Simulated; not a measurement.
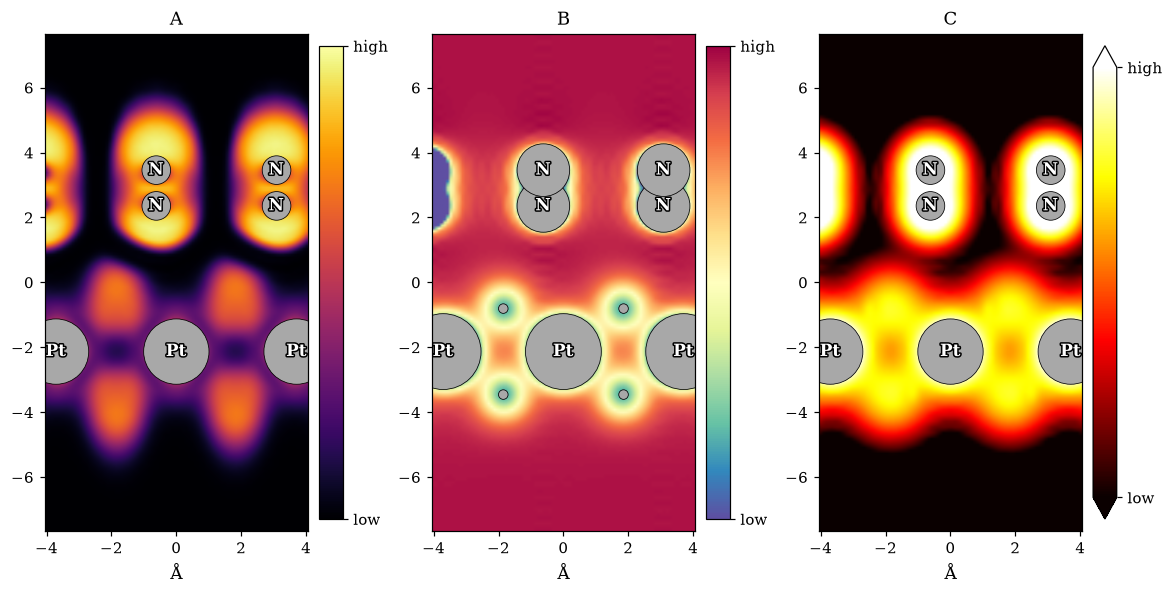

PtSe2N2 (slab): 3 fields on the (010) plane of the calculation cell, a cut from vacuum to vacuum, with unlabelled colour scales. Grey discs cover the atomic cores.

A point of a scan over the structure, not its minimum; PAW files of the earlier set (soft_1).

The calculation used DFT PBE+D3(BJ), scalar-relativistic, plane waves, PAW.

**Which field does each panel show? The fields are: electron localisation function, electrostatic potential energy of an electron and valence pseudo-density.**

Panel A: electron localisation function. Panel B: electrostatic potential energy of an electron (low next to the atoms, rising into the space between them). Panel C: valence pseudo-density.

Timing: the PBE+D3(BJ) relaxation behind this (5 atoms in its input) took 4.6 min of wall time on one thread of Arm Neoverse V2, with a peak memory of 0.61 GiB. The host was shared with other jobs. The program was a development build.
